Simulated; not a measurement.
# Gaps and forces of random alloy of the zinc-blende GaP-GaAs line, x = 0.5 (64 atoms) up the ladder of functionals, part 2 of 3

What does exact exchange change in random alloy of the zinc-blende GaP-GaAs line, x = 0.5 (64 atoms)?

Kohn-Sham DFT, PBE, PAW (set soft_2), plane waves.

The cell: 32 Ga, 16 As and 16 P. The host structure and its lattice constant were typed by rule, without a check against the phase diagram. Sampling is at Γ alone, for a cell whose shortest periodic width is 11 Å.

So far. Step 2 (Plane-wave single point): The r.m.s. force component of 0.34 eV/Å and the pressure of 0.20 GPa set the scale for the differences below.

## Step 3: Functional HSE06

HSE06 mixes in a quarter of exact exchange at short range, which counters self-interaction, at a higher cost.

This step: Kohn-Sham DFT, HSE06, PAW (set soft_2), plane waves.

Contents of input.yaml:

```yaml
crystal:
  lattice:
    - [11.26, 0.0, 0.0]
    - [0.0, 11.26, 0.0]
    - [0.0, 0.0, 11.26]
  atoms:
    [... the 64 atom lines of step 2 ...]
kpoints:
  mp_grid: { grid: [1, 1, 1] }
hamiltonian:
  xc: hse06
scf:
  occupations: { method: fixed }
output:
  forces: true
  stress: true
  populations: true
  dos:
    method: { smearing: { sigma: 0.08 } }
    de: 0.1
    projected: { site_lists: { As: [As], Ga: [Ga], P: [P] } }
  eigenvalues: true
```

Launch:

```
dft run input.yaml --threads 4 --pin off --max-ram 8192MiB --backend cpu --events-out ev --progress --plain --runs-dir out
```

Output:

```text
Warning: output.stress: scf.convergence.dr2_threshold = 1e-7 eV (the SCF's general default) is looser than the 1.6e-9 eV advised for a printed stress (1e-10 eV for each atom of the cell: 64, of which 16 are counted). What an SCF threshold leaves in a stress goes as its square root, and in the free energy as the threshold itself, and one threshold admits the most on a small cell: [...]
Warning: output.stress: scf.exx.energy_threshold = 1e-6 eV is looser than the 1.6e-7 eV advised for a stress under a hybrid functional (1e-8 eV for each atom of the cell: 64, of which 16 are counted). Every SCF of the exchange loop can meet its threshold on dr2 while the loop round them stops early: [...]
exact exchange: scf.exx.singularity resolves to wigner_seitz, which cuts the screened interaction at the faces of the exchange supercell's Wigner-Seitz cell, so that each pair interacts once, at the shortest of its separations (the periodic images that this leaves out come, [...]
[...]
davidson cushion auto → on  (no smearing: the cushion is to keep the highest requested band from converging to the state above it; pin scf.eigensolver.cushion to override)
Crystal: 64 atoms, lattice volume = 1427.628 Å³
Basis set: ecut = 420 eV, 28017 PW (Γ), exchange–correlation on 160×160×160 points (8 copies of the dense FFT grid, shifted against one another)
Bands: 442, of which v1, the nominal top of the filled ones, is band 368 counted from 1 (367 counted from 0)
Symmetry: 1 space group operations
[...]
k-points: 1
[...]
SCF iter   1: F=—  HF=-210863.674433 eV  |F-HF|=—  |Δ(HF+E_count)|=         —  Δρ=1.71e-3  dr2=2.45e-2  ethr=1.77e-3  ⟨swp⟩=11.0  Hψ=1869  notcnv=0
[...]
SCF iter   5: F=—  HF=-210863.686695 eV  |F-HF|=—  |Δ(HF+E_count)|=   6.67e-5  Δρ=8.01e-5  dr2=1.46e-4  ethr=1.92e-8  ⟨swp⟩=4.0  Hψ=2104  notcnv=0  defer=37
SCF iter   6: F=-210863.686707 eV  HF=-210863.686704 eV  |F-HF|=2.65e-6  |Δ(HF+E_count)|=   9.45e-6  Δρ=2.41e-5  dr2=6.84e-6  ethr=1.92e-8  ⟨swp⟩=3.0  Hψ=1075  notcnv=0
SCF 1 stopped early in 6 iterations: F = -210863.686707 eV  dr2 = 6.84e-6
[...]
Exchange kernel: α = 0.2500, screened, ω = 0.2079 Å⁻¹, Wigner–Seitz truncation, v(0) = 957.2061 eV·Å³, q-mesh 1×1×1, nearest image of the exchange supercell L = 11.26 Å, pair-density grid 50×50×50, without the augmentation charges, whose exchange is taken in its separable form (sized by the pseudopotential files, [...]
Frozen-core exchange: fock
SCF iter   1: F=—  HF=-210909.227680 eV  |F-HF|=—  |Δ(HF+E_count)|=         —  Δρ=1.26e-2  dr2=8.98e-1  ethr=9.29e-9  ⟨swp⟩=10.0  Hψ=3438  notcnv=0
[...]
SCF iter   7: F=—  HF=-210908.962494 eV  |F-HF|=—  |Δ(HF+E_count)|=   7.46e-3  Δρ=2.28e-4  dr2=5.21e-4  ethr=9.29e-9  ⟨swp⟩=6.0  Hψ=1835  notcnv=0
SCF iter   8: F=-210908.962204 eV  HF=-210908.962214 eV  |F-HF|=9.98e-6  |Δ(HF+E_count)|=   2.80e-4  Δρ=2.61e-5  dr2=1.83e-5  ethr=9.29e-9  ⟨swp⟩=4.0  Hψ=1643  notcnv=0
SCF 2 stopped early in 8 iterations: F = -210908.962204 eV  dr2 = 1.83e-5
  Residual-converged pass: ⟨swp⟩=3.0  Hψ=1153  notcnv=0  max |occ|·‖R‖ = 6.0e-6 eV (tolerance 6.7e-6 eV)  dr2=1.83e-5  dr2_onsite=2.00e-6  max |Δocc| = 0.0e0
[...]
hybrid outer 1: dexx = +3.175e-1 eV, tail = 1.12e-3 eV
[...]
Frozen-core exchange: fock
SCF iter   1: F=—  HF=-210908.958840 eV  |F-HF|=—  |Δ(HF+E_count)|=         —  Δρ=6.12e-5  dr2=8.35e-5  ethr=7.64e-7  ⟨swp⟩=4.0  Hψ=1093  notcnv=0
[...]
SCF iter   7: F=—  HF=-210908.958871 eV  |F-HF|=—  |Δ(HF+E_count)|=   1.01e-7  Δρ=6.28e-7  dr2=1.64e-8  ethr=5.06e-11  ⟨swp⟩=5.0  Hψ=1107  notcnv=0
SCF iter   8: F=-210908.958871 eV  HF=-210908.958871 eV  |F-HF|=4.07e-10  |Δ(HF+E_count)|=   1.28e-9  Δρ=3.14e-7  dr2=6.25e-9  ethr=4.22e-12 (applied; sched 1.50e-12)  ⟨swp⟩=5.0  Hψ=1042  notcnv=0
SCF 3 converged in 8 iterations: F = -210908.958871 eV  dr2 = 6.25e-9
[...]
hybrid outer 2: dexx = +3.417e-5 eV, tail = 5.78e-7 eV, Δε = 3.10e-3 eV (about 8.88e-5 eV left of the loop's levels), ΔF = 4.39e-3 eV/Å (tail 7.71e-4)
[...]
Frozen-core exchange: fock
SCF iter   1: F=—  HF=-210908.958867 eV  |F-HF|=—  |Δ(HF+E_count)|=         —  Δρ=1.66e-6  dr2=4.53e-8  ethr=3.92e-10  ⟨swp⟩=10.0  Hψ=1195  notcnv=0
[...]
SCF iter   2: F=-210908.958867 eV  HF=-210908.958867 eV  |F-HF|=2.39e-9  |Δ(HF+E_count)|=   8.03e-9  Δρ=5.61e-7  dr2=8.27e-9  ethr=4.67e-12  ⟨swp⟩=4.0  Hψ=1450  notcnv=0
SCF 4 converged in 2 iterations: F = -210908.958867 eV  dr2 = 8.27e-9
[...]
hybrid SCF converged: 3 outer / 18 inner (+6 warm-up), last move |dexx| = 1.86e-8 eV, tail = 1.80e-8 eV
Stability not checked: this state was not tested for a lower state beside it, because the functional holds exact exchange (a hybrid, or Hartree-Fock), whose exchange loop this test does not read (fock_operator; see scf.lower_state_search)
Free energy (F): -210908.958867 eV
Frozen-core exchange: fock
[...]
Internal energy: -210908.958867 eV  (E = F + TS)
E sigma→0 (E₀):  -210908.958867 eV
Fermi energy:    6.778536 eV
[...]
Σ components = -210908.958867   (vs F -210908.958867, Δ=0.00e0)
--- Forces (eV/Å), atoms counted from 1 ---
  atom   1  Ga    -0.57343495     0.19926778    -0.07530833
  atom   2  As     0.51508314    -0.18722466     0.45725512
  atom   3  Ga    -0.07508960     0.68306254     0.04113228
  atom   4  P      0.07368826    -0.11177291     0.46919687
[...]
atom  64  As     0.01254224    -0.15095030    -0.02804750
  max |Σ_I F_I| component: 5.16e-5 eV/Å
--- Stress (GPa, compression-positive) ---
       -1.823111       0.120159      -0.174985
        0.120159      -1.807991       0.147254
       -0.174985       0.147253      -1.795988
  P = ⅓ Tr σ = -1.8090 GPa (-18.090 kbar)
--- Band table (eV) ---
[...]
--- Löwdin populations: 64 sites ---
  site symbol       q [e]
     0     Ga     12.8828
     1     As     15.0721
     2     Ga     12.8771
[...]
63     As     15.0767
  spilling = 0.001923 (of n_electrons = 736.000000)
```

It took 7.6 min on 4 threads of Arm Neoverse V2, shared host; peak memory 4.8 GiB.

The program notes that the exchange threshold is loose for the stress and the SCF threshold is loose for the stress.

Forces differ from the reference by 13 meV/Å r.m.s., 3.7 % of their size; the pressure by -2.0 GPa and the gap by +0.96 eV. It took 7.6 min and 24 cycles; the reference's time can't be set against it, since the two runs asked for unlike analyses.

Read from the output:

```yaml
free_energy: -210908.9589 eV
free_energy_per_atom: -3295.4525 eV/atom
scf_cycles: 24
pressure: -1.809 GPa
r_m_s_force_component: 0.3509 eV/Å
longest_force: 1.443 eV/Å
fermi_energy: 6.779 eV
spacing_of_highest_filled_and_lowest_empty_level: 1.738 eV
spilling_of_the_projection: 0.001923
```

Length of the force by element:

| element | coordination | atoms | mean length of the force (eV/Å) | spread | least | most |
| --- | --- | --- | --- | --- | --- | --- |
| As | all | 16 | 0.475 | 0.210 | 0.154 | 1.05 |
| Ga | all | 32 | 0.679 | 0.228 | 0.303 | 1.44 |
| P | all | 16 | 0.392 | 0.170 | 0.174 | 0.787 |

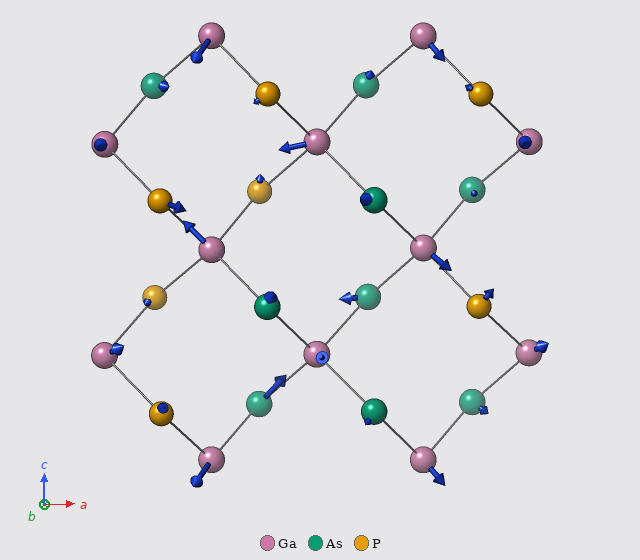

Forces as arrows; the longest in the cell is 1.44 eV/Å. Drawn is a slice 5 Å thick, seen along the normal of the ac plane.

Löwdin charges by element (they lack the spilled electrons, 0.022 e an atom on average):

| element | coordination | atoms | mean charge (e) | spread | least | most |
| --- | --- | --- | --- | --- | --- | --- |
| As | all | 16 | -0.0721 | 0.0043 | -0.0812 | -0.0641 |
| Ga | all | 32 | 0.125 | 0.0046 | 0.116 | 0.135 |
| P | all | 16 | -0.0887 | 0.0035 | -0.0948 | -0.0822 |

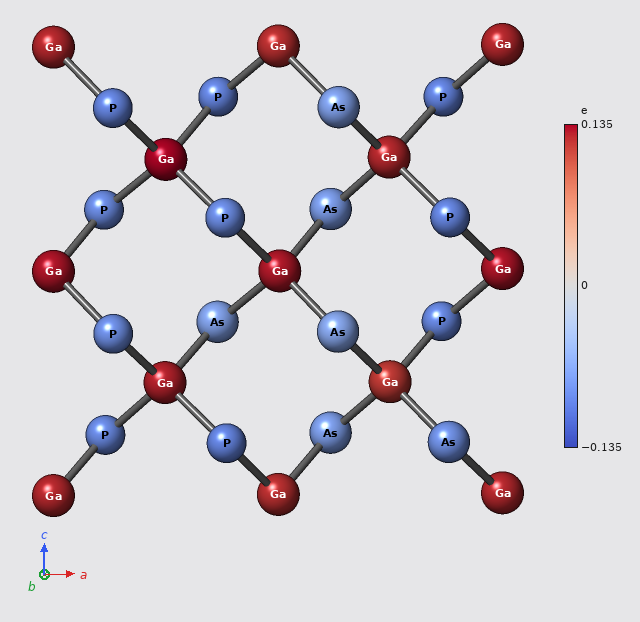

Atoms coloured by Löwdin charge. Drawn is a slice 5 Å thick, seen along the normal of the ac plane.

Density of states as counts of states in windows of 1 eV (from the Fermi level), total and the larger projections:

| from (eV) | to (eV) | total | Ga p | P p | As p | Ga s | P s | As s |
| --- | --- | --- | --- | --- | --- | --- | --- | --- |
| -14 | -13 | 2.0 | 0.0 | 0.0 | 0.0 | 0.8 | 0.3 | 0.8 |
| -13 | -12 | 17.0 | 3.6 | 0.3 | 0.4 | 3.4 | 1.8 | 7.3 |
| -12 | -11 | 27.4 | 6.1 | 0.4 | 0.5 | 4.3 | 8.1 | 7.4 |
| -11 | -10 | 17.6 | 5.0 | 0.0 | 0.0 | 0.2 | 8.0 | 4.0 |
| -10 | -8 | 0.0 | 0.0 | 0.0 | 0.0 | 0.0 | 0.0 | 0.0 |
| -8 | -7 | 12.9 | 0.7 | 2.4 | 3.6 | 5.9 | 0.1 | 0.0 |
| -7 | -6 | 13.7 | 1.0 | 3.2 | 2.9 | 6.3 | 0.1 | 0.1 |
| -6 | -5 | 23.4 | 2.4 | 5.1 | 5.1 | 7.9 | 1.4 | 1.2 |
| -5 | -4 | 11.0 | 0.4 | 2.6 | 2.6 | 3.2 | 1.1 | 1.0 |
| -4 | -3 | 49.0 | 17.3 | 14.9 | 14.3 | 1.5 | 0.3 | 0.3 |
| -3 | -2 | 12.0 | 4.0 | 4.2 | 3.7 | 0.0 | 0.0 | 0.0 |
| -2 | -1 | 63.8 | 17.0 | 23.9 | 22.3 | 0.0 | 0.0 | 0.0 |
| -1 | 0 | 3.6 | 0.5 | 1.5 | 1.6 | 0.0 | 0.0 | 0.0 |
| 0 | 1 | 2.5 | 0.3 | 1.0 | 1.1 | 0.0 | 0.0 | 0.0 |
| 1 | 2 | 5.9 | 0.9 | 0.2 | 0.2 | 2.5 | 1.0 | 0.9 |
| 2 | 3 | 28.1 | 10.2 | 2.6 | 2.5 | 6.6 | 1.7 | 1.5 |
| 3 | 4 | 24.1 | 8.4 | 3.0 | 2.7 | 5.3 | 1.3 | 1.2 |
| 4 | 5 | 18.0 | 7.7 | 1.8 | 1.6 | 1.7 | 1.2 | 1.1 |

The curve was stored every 0.10 eV, coarse against its broadening of 0.08 eV, so these counts are rough.

With fixed occupations the program's Fermi level is the highest filled level; weight inside the gap is the broadening of levels at its edges.

Between -26 and -14 eV lie 320 more states.

The stored curve holds about 576 of the 736 electrons; the rest, give or take the few that broadening carries across the Fermi level, lie in deeper levels below its range.

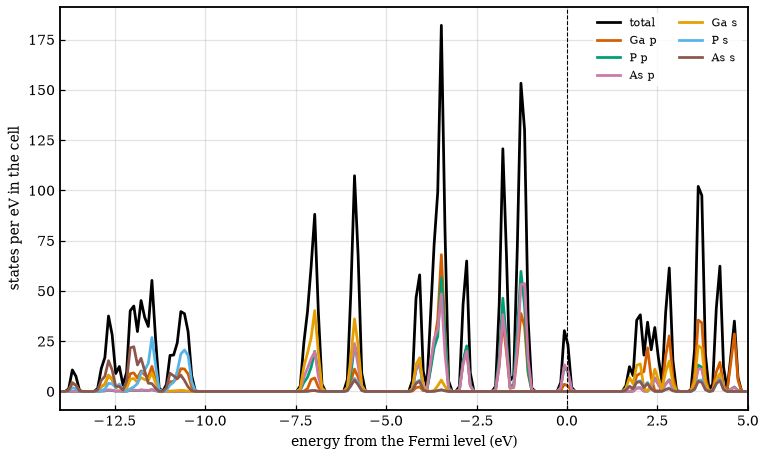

Total and projected density of states, with the broadening of the input.

The levels nearest the highest filled one (over half full), pooled over k-points and spins:

| level less the highest filled one (eV) | occupation |
| --- | --- |
| -1.16 | 2 |
| -1.14 | 2 |
| -1.12 | 2 |
| -0.0543 | 2 |
| -0.0461 | 2 |
| 0 | 2 |
| 1.74 | 0 |
| 1.96 | 0 |
| 1.97 | 0 |
| 1.99 | 0 |
| 2.00 | 0 |
| 2.19 | 0 |

## Step 4: Functional r2SCAN (500 eV)

The meta-GGA r2SCAN uses the kinetic energy density as well as the density and its gradient. Besides, the cutoff goes from 420 to 500 eV.

This step: Kohn-Sham DFT, r2SCAN, PAW (set soft_2), plane waves.

Changes to input.yaml since step 3:

```diff
@@ -10,3 +10,3 @@
 hamiltonian:
-  xc: hse06
+  xc: r2scan
 scf:
```

Output:

```text
[...]
Crystal: 64 atoms, lattice volume = 1427.628 Å³
Basis set: ecut = 500 eV, 36257 PW (Γ), exchange–correlation on 360×360×360 points (64 copies of the dense FFT grid, shifted against one another)
Bands: 442, of which v1, the nominal top of the filled ones, is band 368 counted from 1 (367 counted from 0)
Symmetry: 1 space group operations
[...]
k-points: 1
[...]
SCF iter   1: F=—  HF=-211292.582092 eV  |F-HF|=—  |Δ(HF+E_count)|=         —  Δρ=9.32e-3  dr2=5.35e-1  dr2_τ=1.80e-1  ethr=1.77e-3  ⟨swp⟩=5.0  Hψ=1374  notcnv=0  defer=69
[...]
SCF iter   8: F=—  HF=-211292.921613 eV  |F-HF|=—  |Δ(HF+E_count)|=   7.08e-7  Δρ=4.18e-6  dr2=4.24e-7  dr2_τ=5.05e-9  ethr=4.05e-10  ⟨swp⟩=2.0  Hψ=721  notcnv=0  defer=72
SCF iter   9: F=-211292.921613 eV  HF=-211292.921613 eV  |F-HF|=3.69e-8  |Δ(HF+E_count)|=   9.71e-8  Δρ=1.69e-6  dr2=4.14e-8  dr2_τ=8.86e-10  ethr=1.36e-11  ⟨swp⟩=16.0  Hψ=3032  notcnv=0
SCF 1 converged in 9 iterations: F = -211292.921613 eV  dr2 = 4.14e-8
[...]
SCF converged after 9 iterations
Free energy (F): -211292.921613 eV
[...]
Internal energy: -211292.921613 eV  (E = F + TS)
E sigma→0 (E₀):  -211292.921613 eV
Fermi energy:    6.996977 eV
[...]
Σ components = -211292.921613   (vs F -211292.921613, Δ=0.00e0)
--- Forces (eV/Å), atoms counted from 1 ---
  atom   1  Ga    -0.55116967     0.19261126    -0.07088665
  atom   2  As     0.49759698    -0.17896539     0.44347230
  atom   3  Ga    -0.07467211     0.65789176     0.03979527
  atom   4  P      0.07638055    -0.10765614     0.45337709
[...]
atom  64  As     0.01519759    -0.15090805    -0.02896086
  max |Σ_I F_I| component: 8.37e-6 eV/Å
--- Stress (GPa, compression-positive) ---
       -2.390690       0.112514      -0.164099
        0.112514      -2.376795       0.136429
       -0.164099       0.136429      -2.365436
  P = ⅓ Tr σ = -2.3776 GPa (-23.776 kbar)
--- Band table (eV) ---
[...]
--- Löwdin populations: 64 sites ---
  site symbol       q [e]
     0     Ga     12.8837
     1     As     15.0683
     2     Ga     12.8836
[...]
63     As     15.0731
  spilling = 0.001998 (of n_electrons = 736.000000)
```

Wall time 58 s (4 threads); peak memory 4.4 GiB.

Forces differ from the reference by 13 meV/Å r.m.s., 3.9 % of their size; the pressure by -2.6 GPa and the gap by +0.50 eV. It took 58 s and 9 cycles; the reference's time can't be set against it, since the two runs asked for unlike analyses.

## Step 5: Functional LDA

LDA has no gradient correction and tends to overbind.

This step: Kohn-Sham DFT, LDA, PAW (set soft_2), plane waves.

Changes to input.yaml since step 4:

```diff
@@ -10,3 +10,3 @@
 hamiltonian:
-  xc: r2scan
+  xc: lda
 scf:
```

Output:

```text
[...]
Crystal: 64 atoms, lattice volume = 1427.628 Å³
Basis set: ecut = 420 eV, 28017 PW (Γ)
Bands: 442, of which v1, the nominal top of the filled ones, is band 368 counted from 1 (367 counted from 0)
Symmetry: 1 space group operations
[...]
k-points: 1
[...]
SCF iter   1: F=—  HF=-206632.185475 eV  |F-HF|=—  |Δ(HF+E_count)|=         —  Δρ=3.83e-3  dr2=1.72e-1  ethr=1.77e-3  ⟨swp⟩=5.0  Hψ=1374  notcnv=0  defer=69
[...]
SCF iter   7: F=—  HF=-206632.072466 eV  |F-HF|=—  |Δ(HF+E_count)|=   5.97e-7  Δρ=5.83e-6  dr2=7.41e-7  ethr=6.47e-10  ⟨swp⟩=2.0  Hψ=741  notcnv=0  defer=72
SCF iter   8: F=-206632.072466 eV  HF=-206632.072466 eV  |F-HF|=2.15e-9  |Δ(HF+E_count)|=   3.23e-8  Δρ=1.57e-6  dr2=5.53e-8  ethr=1.36e-11  ⟨swp⟩=17.0  Hψ=3864  notcnv=0
SCF 1 converged in 8 iterations: F = -206632.072466 eV  dr2 = 5.53e-8
[...]
SCF converged after 8 iterations
Free energy (F): -206632.072466 eV
[...]
Internal energy: -206632.072466 eV  (E = F + TS)
E sigma→0 (E₀):  -206632.072466 eV
Fermi energy:    6.946233 eV
[...]
Σ components = -206632.072466   (vs F -206632.072466, Δ=0.00e0)
--- Forces (eV/Å), atoms counted from 1 ---
  atom   1  Ga    -0.51571256     0.18170894    -0.06635912
  atom   2  As     0.46006770    -0.16999870     0.40864945
  atom   3  Ga    -0.07442871     0.61504587     0.03494405
  atom   4  P      0.07500320    -0.09677566     0.41502586
[...]
atom  64  As     0.00773392    -0.13712427    -0.02421937
  max |Σ_I F_I| component: 1.51e-5 eV/Å
--- Stress (GPa, compression-positive) ---
       -4.690226       0.102311      -0.150320
        0.102311      -4.677463       0.122498
       -0.150320       0.122498      -4.667928
  P = ⅓ Tr σ = -4.6785 GPa (-46.785 kbar)
--- Band table (eV) ---
[...]
--- Löwdin populations: 64 sites ---
  site symbol       q [e]
     0     Ga     12.9425
     1     As     15.0126
     2     Ga     12.9450
[...]
63     As     15.0178
  spilling = 0.001793 (of n_electrons = 736.000000)
```

The job ended after 24 s (4 threads; peak memory 1.9 GiB).

Forces differ from the reference by 33 meV/Å r.m.s., 9.6 % of their size; the pressure by -4.9 GPa and the gap by -0.23 eV.

## Step 6: Functional PBE0

PBE0 mixes in a quarter of exact exchange at all ranges.

This step: Kohn-Sham DFT, PBE0, PAW (set soft_2), plane waves.

Changes to input.yaml since step 5:

```diff
@@ -10,3 +10,3 @@
 hamiltonian:
-  xc: lda
+  xc: pbe0
 scf:
```

Output:

```text
[...]
Crystal: 64 atoms, lattice volume = 1427.628 Å³
Basis set: ecut = 420 eV, 28017 PW (Γ), exchange–correlation on 160×160×160 points (8 copies of the dense FFT grid, shifted against one another)
Bands: 442, of which v1, the nominal top of the filled ones, is band 368 counted from 1 (367 counted from 0)
Symmetry: 1 space group operations
[...]
k-points: 1
[...]
SCF iter   1: F=—  HF=-210863.672468 eV  |F-HF|=—  |Δ(HF+E_count)|=         —  Δρ=1.67e-3  dr2=2.46e-2  ethr=1.77e-3  ⟨swp⟩=11.0  Hψ=1870  notcnv=0
[...]
SCF iter   5: F=—  HF=-210863.684821 eV  |F-HF|=—  |Δ(HF+E_count)|=   5.72e-5  Δρ=7.95e-5  dr2=1.43e-4  ethr=1.87e-8  ⟨swp⟩=5.0  Hψ=2114  notcnv=0  defer=38
SCF iter   6: F=-210863.684835 eV  HF=-210863.684832 eV  |F-HF|=3.15e-6  |Δ(HF+E_count)|=   1.09e-5  Δρ=2.51e-5  dr2=7.05e-6  ethr=1.87e-8  ⟨swp⟩=3.0  Hψ=1075  notcnv=0
SCF 1 stopped early in 6 iterations: F = -210863.684835 eV  dr2 = 7.05e-6
[...]
Frozen-core exchange: fock
SCF iter   1: F=—  HF=-210912.571817 eV  |F-HF|=—  |Δ(HF+E_count)|=         —  Δρ=1.19e-2  dr2=7.88e-1  ethr=9.57e-9  ⟨swp⟩=10.0  Hψ=3428  notcnv=0
[...]
SCF iter   7: F=—  HF=-210912.495881 eV  |F-HF|=—  |Δ(HF+E_count)|=   1.15e-2  Δρ=2.79e-4  dr2=6.26e-4  ethr=9.57e-9  ⟨swp⟩=6.0  Hψ=1902  notcnv=0
SCF iter   8: F=-210912.495556 eV  HF=-210912.495567 eV  |F-HF|=1.15e-5  |Δ(HF+E_count)|=   3.14e-4  Δρ=3.03e-5  dr2=3.64e-5  ethr=9.57e-9  ⟨swp⟩=4.0  Hψ=1639  notcnv=0
SCF 2 stopped early in 8 iterations: F = -210912.495556 eV  dr2 = 3.64e-5
[...]
hybrid outer 1: dexx = +4.238e-1 eV, tail = 1.29e-3 eV
Frozen-core exchange: fock
SCF iter   1: F=—  HF=-210912.492838 eV  |F-HF|=—  |Δ(HF+E_count)|=         —  Δρ=6.31e-5  dr2=9.38e-5  ethr=8.74e-7  ⟨swp⟩=6.0  Hψ=1090  notcnv=0
[...]
SCF iter   8: F=—  HF=-210912.492889 eV  |F-HF|=—  |Δ(HF+E_count)|=   1.23e-7  Δρ=8.37e-7  dr2=2.88e-8  ethr=5.10e-12 (applied; sched 1.00e-12)  ⟨swp⟩=12.0  Hψ=1340  notcnv=0
SCF iter   9: F=-210912.492889 eV  HF=-210912.492889 eV  |F-HF|=4.07e-10  |Δ(HF+E_count)|=   7.13e-9  Δρ=1.80e-7  dr2=1.75e-9  ethr=4.11e-12 (applied; sched 1.00e-12)  ⟨swp⟩=3.0  Hψ=1019  notcnv=0
SCF 3 converged in 9 iterations: F = -210912.492889 eV  dr2 = 1.75e-9
[...]
Frozen-core exchange: fock
SCF iter   1: F=—  HF=-210912.492888 eV  |F-HF|=—  |Δ(HF+E_count)|=         —  Δρ=1.62e-6  dr2=4.11e-8  ethr=4.61e-10  ⟨swp⟩=10.0  Hψ=1197  notcnv=0
[...]
SCF iter   2: F=-210912.492888 eV  HF=-210912.492888 eV  |F-HF|=5.15e-9  |Δ(HF+E_count)|=   3.26e-8  Δρ=8.31e-7  dr2=8.67e-9  ethr=4.50e-12  ⟨swp⟩=5.0  Hψ=1476  notcnv=0  defer=16
SCF 4 converged in 2 iterations: F = -210912.492888 eV  dr2 = 8.67e-9
[...]
Free energy (F): -210912.492888 eV
Frozen-core exchange: fock
[...]
Internal energy: -210912.492888 eV  (E = F + TS)
E sigma→0 (E₀):  -210912.492888 eV
Fermi energy:    6.427725 eV
[...]
Σ components = -210912.492888   (vs F -210912.492888, Δ=-5.82e-11)
--- Forces (eV/Å), atoms counted from 1 ---
  atom   1  Ga    -0.57523268     0.20000708    -0.07558172
  atom   2  As     0.51800254    -0.18730675     0.46013381
  atom   3  Ga    -0.07508881     0.68614532     0.04152270
  atom   4  P      0.07441374    -0.11247784     0.47205234
[...]
atom  64  As     0.01371764    -0.15307167    -0.02908449
  max |Σ_I F_I| component: 6.33e-5 eV/Å
--- Stress (GPa, compression-positive) ---
       -2.061191       0.120183      -0.175182
        0.120183      -2.046011       0.147234
       -0.175182       0.147234      -2.033862
  P = ⅓ Tr σ = -2.0470 GPa (-20.470 kbar)
--- Band table (eV) ---
[...]
--- Löwdin populations: 64 sites ---
  site symbol       q [e]
     0     Ga     12.8830
     1     As     15.0718
     2     Ga     12.8771
[...]
63     As     15.0764
  spilling = 0.001920 (of n_electrons = 736.000000)
```

Elapsed: 7.8 min, on 4 threads; peak memory 4.8 GiB; 30 min of CPU time.

Forces differ from the reference by 14 meV/Å r.m.s., 4.0 % of their size; the pressure by -2.2 GPa and the gap by +1.6 eV. It took 7.8 min and 25 cycles; the reference's time can't be set against it, since the two runs asked for unlike analyses.

(Continued in part 3 of 3.)

[Logs are printed without paths, hosts, clocks, repeated set-up lines and the standing remarks that a program may print on its own settings, such as how far it seeks lower states.]

[Hosts, paths, dates, database ids (printed as entryN), source tags and the programs' standing remarks are cut or masked in the printed files.]
